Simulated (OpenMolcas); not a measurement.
**Excited-state calculation of SiS (part 2 of 2)**

Continued. System: SiS (silylene, thioxo-), SMILES [Si-]#[S+]. Method: CASSCF/ANO-R1, sfX2C (OpenMolcas 26.06). 

Geometry of the input (Å):
```
Si 0.0000  0.0000  0.0000
S  0.0000  0.0000  1.9293
```

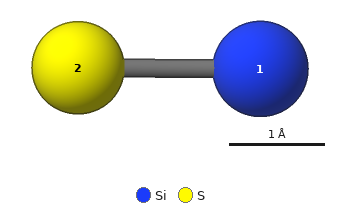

Figure 1. The input geometry (ball-and-stick view, seen on its broad side; atoms are numbered from 1 in the order of the input).

### Output, continued
```
::    RASSCF root number  1 Total energy:   -688.18556883
::    RASSCF root number  2 Total energy:   -688.00682814
::    RASSCF root number  3 Total energy:   -687.82502230

++    Molecular orbitals:
      -------------------

      Pseudonatural active orbitals and approximate occupation numbers

      MOLECULAR ORBITALS FOR SYMMETRY SPECIES 1: a

      INDEX  ENERGY  OCCUPATION COEFFICIENTS ...
          1  -92.2574    2.0000
                19 S2     1s     ( 0.9987)
          2  -69.0060    2.0000
                 1 SI1    1s     ( 0.9994)
          3   -9.0180    2.0000
                20 S2     2s     ( 0.9988)
          4   -6.6501    2.0000
                29 S2     2pz    ( 1.0000)
          5   -6.6455    2.0000
                23 S2     2px    ( 0.8564)  26 S2     2py    (-0.5164)
          6   -6.6446    2.0000
                23 S2     2px    (-0.5164)  26 S2     2py    (-0.8564)
          7   -6.2139    2.0000
                 2 SI1    2s     ( 0.9993)
          8   -4.2899    2.0000
                11 SI1    2pz    ( 0.9998)
          9   -4.2881    2.0000
                 5 SI1    2px    ( 0.8563)   8 SI1    2py    (-0.5164)
         10   -4.2864    2.0000
                 5 SI1    2px    (-0.5164)   8 SI1    2py    (-0.8563)
         11   -0.9536    2.0000
                 3 SI1    3s     (-0.2899)  12 SI1    3pz    (-0.1215)  21 S2     3s     (-0.7967)
         12   -0.5643    2.0000
                 3 SI1    3s     (-0.7161)  21 S2     3s     ( 0.4826)  30 S2     3pz    ( 0.4436)
         13   -0.4073    2.0000
                 6 SI1    3px    ( 0.1782)   9 SI1    3py    ( 0.2955)  24 S2     3px    ( 0.4211)  27 S2     3py    ( 0.6983)

         14   -0.4014    2.0000
                 6 SI1    3px    (-0.2630)   9 SI1    3py    ( 0.1586)  24 S2     3px    (-0.7070)  27 S2     3py    ( 0.4263)

         15   -0.1711    1.0000
                 3 SI1    3s     (-0.3650)   6 SI1    3px    ( 0.3532)   9 SI1    3py    ( 0.5858)  12 SI1    3pz    ( 0.4150)
                21 S2     3s     (-0.1079)  24 S2     3px    (-0.2125)  27 S2     3py    (-0.3523)  30 S2     3pz    (-0.4190)

         16   -0.1692    1.0000
                 3 SI1    3s     (-0.3612)   6 SI1    3px    (-0.3570)   9 SI1    3py    (-0.5919)  12 SI1    3pz    ( 0.4108)
                21 S2     3s     (-0.1068)  24 S2     3px    ( 0.2146)  27 S2     3py    ( 0.3561)  30 S2     3pz    (-0.4147)

         17    0.0430    0.0000
                 6 SI1    3px    (-0.8456)   9 SI1    3py    ( 0.5100)  24 S2     3px    ( 0.4731)  27 S2     3py    (-0.2853)

         18    0.1286    0.0000
                 2 SI1    2s     (-0.1250)   3 SI1    3s     (-0.4687)  12 SI1    3pz    ( 0.1747)  16 SI1    3d0    (-0.1623)
                21 S2     3s     ( 0.1109)  22 S2     4s     ( 1.0860)  30 S2     3pz    (-0.1198)
--

      Von Neumann Entropy (Root   1) =  0.05455

      Mulliken population analysis for root number:  1
      -----------------------------------------------

++    Molecular charges:
      ------------------

      Mulliken charges per centre and basis function type
      ---------------------------------------------------

                SI1     S2
      1s       2.0000  2.0000
      2s       1.9999  2.0003
      2px      2.0000  2.0000
      2pz      1.9999  2.0002
      2py      2.0000  2.0000
      3s       1.7503  1.8126
      3px      0.3569  1.5404
      3pz      0.9390  1.3342
      3py      0.3903  1.5269
      4s       0.0117  0.0483
      3d2+     0.0002  0.0000
      3d1+     0.0749  0.0194
      3d0      0.0476  0.0324
      3d1-     0.0653  0.0169
      3d2-     0.0008  0.0000
      4px     -0.0017  0.0133
      4pz      0.0136 -0.0034
      4py     -0.0021  0.0118
      Total   13.6466 16.3534

      N-E      0.3534 -0.3534

      Total electronic charge=   30.000000

      Total            charge=   -0.000000
--

      Expectation values of various properties for root number:  1
      -----------------------------------------------------------

++    Molecular properties:
      ---------------------

      Charge (e):
                      =   -0.0000
      Dipole Moment (debye):
      Origin of the operator (angstrom)=    0.0000    0.0000    1.0289
                   X= -3.2200E-06               Y= -3.3557E-06               Z= -2.2540E+00           Total=  2.2540E+00
      Quadrupole Moment (debye*angstrom):
      Origin of the operator (angstrom)=    0.0000    0.0000    1.0289
                  XX= -2.5255E+01              XY=  6.4016E-02              XZ=  1.2635E-04              YY= -2.5188E+01
                  YZ= -8.4150E-05              ZZ= -2.6211E+01
      In traceless form (debye*angstrom)
                  XX=  4.4413E-01              XY=  9.6024E-02              XZ=  1.8952E-04              YY=  5.4547E-01
                  YZ= -1.2622E-04              ZZ= -9.8959E-01
--

      LoProp population analysis for root number:  1
      -----------------------------------------------

++    LoProp analysis:
      ----------------

++    Static properties:
      ------------------

      LoProp Charges per center

                   SI1      S2
      Nuclear     14.0000  16.0000
      Electronic -13.6515 -16.3485

      Total        0.3485  -0.3485
--

      Natural Bond Order analysis for root number:  1

++    Natural Bond Order analysis
      ---------------------------
      Based on LoProp computed density
      -------------------------------------------------------------------------------------
      Atom A       Atom B       Bond Order
        SI1          S2             0.755
      -------------------------------------------------------------------------------------
      NBO located      1.510 electrons involved in    1 bonds.
      NBO located      1.008 non-bonded electrons on atom SI1
      NBO located      0.998 non-bonded electrons on atom SI1
      NBO located      1.000 non-bonded electrons on atom SI1
      NBO located      1.000 non-bonded electrons on atom SI1
      NBO located      1.000 non-bonded electrons on atom SI1
      NBO located      0.933 non-bonded electrons on atom S2
      NBO located      1.008 non-bonded electrons on atom S2
      NBO located      0.999 non-bonded electrons on atom S2
      NBO located      1.000 non-bonded electrons on atom S2
      NBO located      1.000 non-bonded electrons on atom S2
      NBO located      1.000 non-bonded electrons on atom S2
      The remaining    3.266 electrons are to be considered as diffuse
--

--

      Von Neumann Entropy (Root   2) =  1.00000

      Mulliken population analysis for root number:  2
      -----------------------------------------------

++    Molecular charges:
      ------------------

      Mulliken charges per centre and basis function type
      ---------------------------------------------------

                SI1     S2
      1s       2.0000  2.0000
      2s       1.9999  2.0003
      2px      2.0000  2.0000
      2pz      1.9998  2.0001
      2py      2.0000  2.0000
      3s       1.5609  1.8068
      3px      0.5643  1.5939
      3pz      0.5370  0.9880
      3py      0.9606  1.6739
      4s       0.0073  0.0180
      3d2+     0.0001  0.0000
      3d1+     0.0786  0.0245
      3d0      0.0422  0.0311
      3d1-     0.0753  0.0307
      3d2-     0.0004  0.0000
      4px     -0.0025  0.0079
      4pz      0.0093 -0.0012
      4py     -0.0043 -0.0029
      Total   13.8288 16.1712

      N-E      0.1712 -0.1712

      Total electronic charge=   30.000000

      Total            charge=   -0.000000
--

      Expectation values of various properties for root number:  2
      -----------------------------------------------------------

++    Molecular properties:
      ---------------------

      Charge (e):
                      =   -0.0000
      Dipole Moment (debye):
      Origin of the operator (angstrom)=    0.0000    0.0000    1.0289
                   X=  1.7079E-04               Y= -9.9508E-05               Z= -1.8440E+00           Total=  1.8440E+00
      Quadrupole Moment (debye*angstrom):
      Origin of the operator (angstrom)=    0.0000    0.0000    1.0289
                  XX= -2.6219E+01              XY= -1.6851E+00              XZ=  3.3136E-05              YY= -2.7998E+01
                  YZ= -5.3888E-05              ZZ= -2.2366E+01
      In traceless form (debye*angstrom)
                  XX= -1.0378E+00              XY= -2.5276E+00              XZ=  4.9703E-05              YY= -3.7051E+00
                  YZ= -8.0832E-05              ZZ=  4.7429E+00
--

      LoProp population analysis for root number:  2
      -----------------------------------------------

++    LoProp analysis:
      ----------------

++    Static properties:
      ------------------

      LoProp Charges per center

                   SI1      S2
      Nuclear     14.0000  16.0000
      Electronic -13.7994 -16.2006

      Total        0.2006  -0.2006
--

      Natural Bond Order analysis for root number:  2

++    Natural Bond Order analysis
      ---------------------------
      Based on LoProp computed density
      -------------------------------------------------------------------------------------
      Atom A       Atom B       Bond Order
      -------------------------------------------------------------------------------------
      NBO located      0.997 non-bonded electrons on atom SI1
      NBO located      1.000 non-bonded electrons on atom SI1
      NBO located      0.999 non-bonded electrons on atom SI1
      NBO located      1.000 non-bonded electrons on atom SI1
      NBO located      1.000 non-bonded electrons on atom SI1
      NBO located      0.971 non-bonded electrons on atom S2
      NBO located      0.997 non-bonded electrons on atom S2
      NBO located      0.999 non-bonded electrons on atom S2
      NBO located      1.000 non-bonded electrons on atom S2
      NBO located      1.000 non-bonded electrons on atom S2
      NBO located      1.000 non-bonded electrons on atom S2
      The remaining    4.605 electrons are to be considered as diffuse
--

--

      Von Neumann Entropy (Root   3) =  0.05455

      Mulliken population analysis for root number:  3
      -----------------------------------------------

++    Molecular charges:
      ------------------

      Mulliken charges per centre and basis function type
      ---------------------------------------------------

                SI1     S2
      1s       2.0000  2.0000
      2s       1.9999  2.0003
      2px      2.0000  2.0000
      2pz      1.9997  2.0001
      2py      2.0000  2.0000
      3s       1.3714  1.8011
      3px      0.7717  1.6473
      3pz      0.1350  0.6419
      3py      1.5309  1.8208
      4s       0.0029 -0.0123
      3d2+     0.0000  0.0000
      3d1+     0.0822  0.0295
      3d0      0.0368  0.0297
      3d1-     0.0854  0.0445
      3d2-     0.0000  0.0000
      4px     -0.0033  0.0026
      4pz      0.0049  0.0010
      4py     -0.0065 -0.0175
      Total   14.0110 15.9890

      N-E     -0.0110  0.0110

      Total electronic charge=   30.000000

      Total            charge=   -0.000000
--

      Expectation values of various properties for root number:  3
      -----------------------------------------------------------

++    Molecular properties:
      ---------------------

      Charge (e):
                      =   -0.0000
      Dipole Moment (debye):
      Origin of the operator (angstrom)=    0.0000    0.0000    1.0289
                   X=  3.2771E-04               Y= -2.2401E-04               Z= -1.4341E+00           Total=  1.4341E+00
      Quadrupole Moment (debye*angstrom):
      Origin of the operator (angstrom)=    0.0000    0.0000    1.0289
                  XX= -2.7183E+01              XY= -3.4342E+00              XZ= -1.5110E-05              YY= -3.0807E+01
                  YZ=  5.0943E-05              ZZ= -1.8520E+01
      In traceless form (debye*angstrom)
                  XX= -2.5198E+00              XY= -5.1513E+00              XZ= -2.2664E-05              YY= -7.9556E+00
                  YZ=  7.6414E-05              ZZ=  1.0475E+01
--

      LoProp population analysis for root number:  3
      -----------------------------------------------

++    LoProp analysis:
      ----------------

++    Static properties:
      ------------------

      LoProp Charges per center

                   SI1      S2
      Nuclear     14.0000  16.0000
      Electronic -13.9472 -16.0528

      Total        0.0528  -0.0528
--

      Natural Bond Order analysis for root number:  3

++    Natural Bond Order analysis
      ---------------------------
      Based on LoProp computed density
      -------------------------------------------------------------------------------------
      Atom A       Atom B       Bond Order
        SI1          S2             1.482
      -------------------------------------------------------------------------------------
      NBO located      2.965 electrons involved in    1 bonds.
      NBO located      0.993 non-bonded electrons on atom SI1
      NBO located      0.999 non-bonded electrons on atom SI1
      NBO located      1.000 non-bonded electrons on atom SI1
      NBO located      1.000 non-bonded electrons on atom SI1
      NBO located      1.000 non-bonded electrons on atom SI1
      NBO located      1.002 non-bonded electrons on atom S2
      NBO located      0.999 non-bonded electrons on atom S2
      NBO located      1.000 non-bonded electrons on atom S2
      NBO located      1.000 non-bonded electrons on atom S2
      NBO located      1.000 non-bonded electrons on atom S2
      The remaining    2.460 electrons are to be considered as diffuse
--

--

      Average orbitals are written to the RASORB file
      Natural orbitals for root   1 are written to the RASORB.1 file
      Natural orbitals for root   2 are written to the RASORB.2 file
      Natural orbitals for root   3 are written to the RASORB.3 file
      Spin density orbitals for root   1 are written to the SPDORB.1 file
      Spin density orbitals for root   2 are written to the SPDORB.2 file
      Spin density orbitals for root   3 are written to the SPDORB.3 file

--- Stop Module: rasscf /rc=_RC_ALL_IS_WELL_ ---
           step2.RasOrb.2 step2.rasscf.h5 step2.SpdOrb.1 step2.SpdOrb.2 step2.SpdOrb.3 xmldump
--- Module rasscf spent 5 seconds ---

.##################.
.# Happy landing! #.
.##################.

    Timing: Wall=10.86 User=9.80 System=0.99
```

### Key numbers

| quantity | value |
| --- | --- |
| outcome | converged |
| total energy | −688.185569 hartree |
| CASSCF energy | −688.185569 hartree |
| basis functions | 36 |
| wall time | 11 s |
| peak memory | 0.081 GiB |

Hardware used: one thread of Intel Xeon at 2.5 GHz (Skylake/Cascade Lake). The host was shared with other jobs.
